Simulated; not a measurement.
# C2H4O2Si: geometry relaxation

The run: geometry relaxation of C2H4O2Si, SMILES C=C1O[SiH2]O1. Method and program: r2SCAN/def2-SVP, RKS.

The geometry comes from this level: PBE0-D4/def2-TZVP.

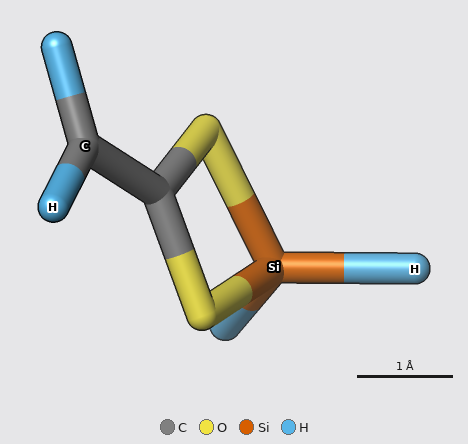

Figure 1. The starting structure (stick view, seen at a tilt). Bond lengths as drawn: C–C 1.32 Å, C–H 1.08 Å, C–O 1.38 Å, H–Si 1.48 Å and O–Si 1.68 Å.

**Results in brief**

- outcome: converged
- total energy: −518.158956 hartree
- basis functions: 94
- largest force: 0.006 eV/Å
- SCF solution under orbital rotations: stable
- dipole moment: 2.31 D
- hardware: 1 thread of Intel Xeon @ 2.50GHz (Skylake/Cascade Lake), 12 GiB of memory available, shared host
- wall time: 27 s
- peak memory: 0.16 GiB

**Input**
```yaml
basis:
  gaussian:
    orbitals: def2-SVP
crystal:
  periodic: [false, false, false]
  atoms:
    - {symbol: C, position_ang: [0.527300, 1.358500, -1.129600]}
    - {symbol: C, position_ang: [0.157300, 0.383100, -0.322900]}
    - {symbol: O, position_ang: [-0.585200, 0.473600, 0.838200]}
    - {symbol: Si, position_ang: [-0.440000, -1.190500, 0.978300]}
    - {symbol: O, position_ang: [0.421700, -0.967300, -0.442100]}
    - {symbol: H, position_ang: [0.243100, 2.374800, -0.904500]}
    - {symbol: H, position_ang: [1.111300, 1.132600, -2.008400]}
    - {symbol: H, position_ang: [-1.701100, -1.949600, 0.840800]}
    - {symbol: H, position_ang: [0.354100, -1.661500, 2.132900]}
hamiltonian:
  xc: {name: r2SCAN}
relax: {}
```

Launch command:
```bash
dft run run.yaml --threads 1 --pin off --max-ram 3480MiB --events-out events.jsonl --progress --plain --runs-dir runs
```

**Log**
```
The last accepted step is kept in runs//last_step.txt (removed where the run ends without a failure and the disk answers)
Functional definition: r2SCAN
  name "r2SCAN"
  parameter k0 = 0.174
  parameter k1 = 0.065
  parameter a1 = 4.9479
  exchange = r2scan_x(k0 = k0, k1 = k1, a1 = a1)
  correlation = r2scan_c
1030 factors; their error is unknown
mean field evaluation 1: about -14092.3075 eV, gradient 6.0e1 eV
mean field evaluation 2: about -14082.8160 eV, gradient 8.7e1 eV
mean field evaluation 4: about -14099.8051 eV, gradient 4.2e0 eV
mean field evaluation 8: about -14099.8537 eV, gradient 1.4e-1 eV
mean field evaluation 16: about -14099.7903 eV, gradient 2.2e-4 eV
mean field -14099.79031569 eV, -518.1577369206 hartree, gradient 2.6e-5 eV, S^2 0.000000; 0 other end points of the search recorded, 0 dependent functions left out
the calculation of the forces begins
reference -14099.79032496 eV, -518.1577372611 hartree; 23, 23 occupied and 71, 71 virtual orbitals, 1030 factors
relax step   1: F+E_penalty+E_count = -14099.79031569 eV  Δ(F+E_penalty+E_count) = +0.000e0 eV  max|allowed force component| = 8.730e-1 eV/Å  Δτ_max = 0.0000 Å  (28 SCF iters, accepted)
these checks for a lower state are left out or cut short: starts, cluster_reference, orbital_swaps, neighbouring_geometries, increment
1030 factors; their error is unknown
mean field -14099.81443522 eV, -518.1586232967 hartree, gradient 1.1e-5 eV, S^2 0.000000; 0 other end points of the search recorded, 0 dependent functions left out
the calculation of the forces begins
reference -14099.81444450 eV, -518.1586236379 hartree; 23, 23 occupied and 71, 71 virtual orbitals, 1030 factors
relax step   2: F+E_penalty+E_count = -14099.81443522 eV  Δ(F+E_penalty+E_count) = -2.412e-2 eV  max|allowed force component| = 5.597e-1 eV/Å  Δτ_max = 0.0152 Å  (32 SCF iters, accepted)
these checks for a lower state are left out or cut short: starts, cluster_reference, orbital_swaps, neighbouring_geometries, increment
1030 factors; their error is unknown
mean field evaluation 32: about -14099.8234 eV, gradient 1.1e-5 eV
mean field -14099.82338791 eV, -518.1589523023 hartree, gradient 1.1e-5 eV, S^2 0.000000; 0 other end points of the search recorded, 0 dependent functions left out
the calculation of the forces begins
reference -14099.82339721 eV, -518.1589526439 hartree; 23, 23 occupied and 71, 71 virtual orbitals, 1030 factors
relax step   3: F+E_penalty+E_count = -14099.82338791 eV  Δ(F+E_penalty+E_count) = -8.953e-3 eV  max|allowed force component| = 5.037e-2 eV/Å  Δτ_max = 0.0120 Å  (32 SCF iters, accepted)
these checks for a lower state are left out or cut short: starts, cluster_reference, orbital_swaps, neighbouring_geometries, increment
1030 factors; their error is unknown
mean field -14099.82345548 eV, -518.1589547853 hartree, gradient 1.6e-5 eV, S^2 0.000000; 0 other end points of the search recorded, 0 dependent functions left out
the calculation of the forces begins
reference -14099.82346478 eV, -518.1589551269 hartree; 23, 23 occupied and 71, 71 virtual orbitals, 1030 factors
relax step   4: F+E_penalty+E_count = -14099.82345548 eV  Δ(F+E_penalty+E_count) = -6.757e-5 eV  max|allowed force component| = 1.471e-2 eV/Å  Δτ_max = 0.0017 Å  (24 SCF iters, accepted)
these checks for a lower state are left out or cut short: starts, cluster_reference, orbital_swaps, neighbouring_geometries, increment
1030 factors; their error is unknown
mean field -14099.82346630 eV, -518.1589551828 hartree, gradient 5.1e-5 eV, S^2 0.000000; 0 other end points of the search recorded, 0 dependent functions left out
the calculation of the forces begins
reference -14099.82347559 eV, -518.1589555243 hartree; 23, 23 occupied and 71, 71 virtual orbitals, 1030 factors
relax step   5: F+E_penalty+E_count = -14099.82346630 eV  Δ(F+E_penalty+E_count) = -1.082e-5 eV  max|allowed force component| = 4.073e-3 eV/Å  Δτ_max = 0.0007 Å  (20 SCF iters, accepted)
```

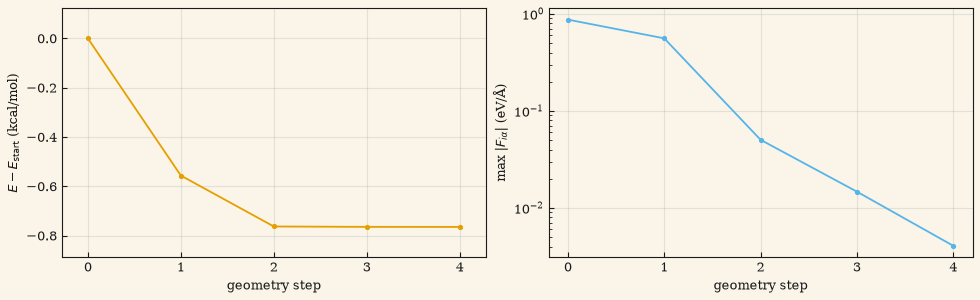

Figure 2. Progress of the relaxation, step by step (the first geometry is step 0 here and step 1 in the log).

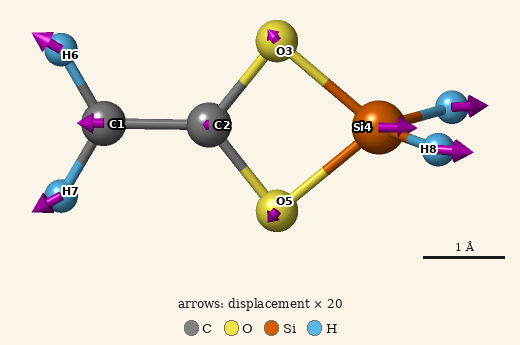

Figure 3. The starting structure with the displacements as pink arrows, magnified 20 times (ball-and-stick view, seen at a tilt). The two geometries are laid on each other by the best rigid fit. Si4 moves most after the best rigid fit: 0.025 Å. Largest moves by element: Si 0.025 Å, H 0.024 Å, C 0.017 Å, O 0.010 Å. Among the contacts that change: O3–Si4 1.676 → 1.704 Å, C1–C2 1.319 → 1.332 Å, C1–H6 1.079 → 1.089 Å, C2–O3 1.381 → 1.386 Å. The energy falls by 0.76 kcal/mol in 4 geometry steps. The largest force component goes from 0.87 to 0.0041 eV/Å. (Atoms are counted from 1 in the order of the input.)

```
1030 factors; their error is unknown
mean field -14099.82346630 eV, -518.1589551828 hartree, gradient 5.1e-5 eV, S^2 0.000000; 1 other end points of the search recorded, 0 dependent functions left out
the calculation of the forces begins
reference -14099.82347559 eV, -518.1589555243 hartree; 23, 23 occupied and 71, 71 virtual orbitals, 1030 factors
Total energy: -14099.82347559 eV, -518.1589555243 hartree
Atom 0 at     0.532078     1.371077    -1.139992 Å, force     0.000103    -0.000160     0.000298 eV/Å
Atom 1 at     0.158355     0.386145    -0.325475 Å, force     0.001434     0.004073    -0.003452 eV/Å
Atom 2 at    -0.587196     0.482851     0.839069 Å, force    -0.000174    -0.001812     0.000648 eV/Å
Atom 3 at    -0.446894    -1.208662     0.993313 Å, force    -0.000115    -0.000265     0.000229 eV/Å
Atom 4 at     0.426724    -0.968031    -0.450148 Å, force    -0.000826    -0.000850     0.001519 eV/Å
Atom 5 at     0.243475     2.395746    -0.909547 Å, force    -0.000158    -0.000274     0.000254 eV/Å
Atom 6 at     1.121585     1.139250    -2.026041 Å, force    -0.000161    -0.000354     0.000191 eV/Å
Atom 7 at    -1.713055    -1.967253     0.851251 Å, force    -0.000329    -0.000225    -0.000021 eV/Å
Atom 8 at     0.353428    -1.677422     2.150270 Å, force     0.000227    -0.000133     0.000335 eV/Å
Dipole moment:    -0.134815    -0.355244     0.293762 e Å
```

**Trajectory as extended XYZ (Å, eV, eV/Å), 5 frames, from step=1 to step=5**
```
9
Properties=species:S:1:pos:R:3:forces:R:3 step=1 energy=-14099.79032
C     0.5273    1.3585   -1.1296    0.1281   0.3353  -0.2785
C     0.1573    0.3831   -0.3229   -0.1017  -0.2674   0.2205
O    -0.5852    0.4736    0.8382   -0.1847   0.7533   0.1258
Si   -0.4400   -1.1905    0.9783   -0.3312  -0.8730   0.7223
O     0.4217   -0.9673   -0.4421    0.4256  -0.1189  -0.6502
H     0.2431    2.3748   -0.9045   -0.1063   0.3513   0.0909
H     1.1113    1.1326   -2.0084    0.2036  -0.0931  -0.3031
H    -1.7011   -1.9496    0.8408   -0.0850  -0.0533  -0.0068
H     0.3541   -1.6615    2.1329    0.0517  -0.0341   0.0791
9
Properties=species:S:1:pos:R:3:forces:R:3 step=2 energy=-14099.81444
C     0.5303    1.3664   -1.1361    0.0282   0.0734  -0.0608
C     0.1575    0.3837   -0.3234   -0.0023  -0.0063   0.0051
O    -0.5870    0.4758    0.8405   -0.0729   0.4568   0.0139
Si   -0.4431   -1.1988    0.9852   -0.2124  -0.5597   0.4631
O     0.4233   -0.9699   -0.4441    0.2463   0.0004  -0.3922
H     0.2435    2.3895   -0.9084   -0.0316   0.0813   0.0321
H     1.1184    1.1377   -2.0208    0.0492  -0.0345  -0.0706
H    -1.7077   -1.9598    0.8471   -0.0178  -0.0079  -0.0051
H     0.3533   -1.6709    2.1428    0.0134  -0.0035   0.0145
9
Properties=species:S:1:pos:R:3:forces:R:3 step=3 energy=-14099.82339
C     0.5320    1.3709   -1.1398    0.0082   0.0218  -0.0180
C     0.1585    0.3863   -0.3256   -0.0106  -0.0272   0.0221
O    -0.5876    0.4828    0.8397    0.0165   0.0140  -0.0291
Si   -0.4465   -1.2077    0.9925   -0.0193  -0.0504   0.0415
O     0.4268   -0.9688   -0.4501    0.0022   0.0346  -0.0108
H     0.2436    2.3958   -0.9098   -0.0007  -0.0038   0.0021
H     1.1215    1.1395   -2.0261   -0.0016  -0.0026   0.0032
H    -1.7129   -1.9674    0.8516    0.0077   0.0074  -0.0023
H     0.3530   -1.6777    2.1503   -0.0025   0.0061  -0.0088
9
Properties=species:S:1:pos:R:3:forces:R:3 step=4 energy=-14099.82345
C     0.5321    1.3712   -1.1400   -0.0020  -0.0047   0.0037
C     0.1584    0.3862   -0.3255    0.0030   0.0065  -0.0049
O    -0.5869    0.4826    0.8389   -0.0095   0.0076   0.0126
Si   -0.4470   -1.2090    0.9936    0.0021   0.0046  -0.0035
O     0.4266   -0.9678   -0.4498    0.0061  -0.0147  -0.0073
H     0.2434    2.3957   -0.9095   -0.0001   0.0011   0.0000
H     1.1215    1.1392   -2.0261    0.0006   0.0001  -0.0009
H    -1.7135   -1.9672    0.8508    0.0038   0.0003   0.0026
H     0.3539   -1.6773    2.1505   -0.0041  -0.0008  -0.0023
9
Properties=species:S:1:pos:R:3:forces:R:3 step=5 energy=-14099.82347
C     0.5321    1.3711   -1.1400    0.0001  -0.0002   0.0003
C     0.1584    0.3861   -0.3255    0.0014   0.0041  -0.0035
O    -0.5872    0.4829    0.8391   -0.0002  -0.0018   0.0006
Si   -0.4469   -1.2087    0.9933   -0.0001  -0.0003   0.0002
O     0.4267   -0.9680   -0.4501   -0.0008  -0.0008   0.0015
H     0.2435    2.3957   -0.9095   -0.0002  -0.0003   0.0003
H     1.1216    1.1393   -2.0260   -0.0002  -0.0004   0.0002
H    -1.7131   -1.9673    0.8513   -0.0003  -0.0002   0.0000
H     0.3534   -1.6774    2.1503    0.0002  -0.0001   0.0003
```
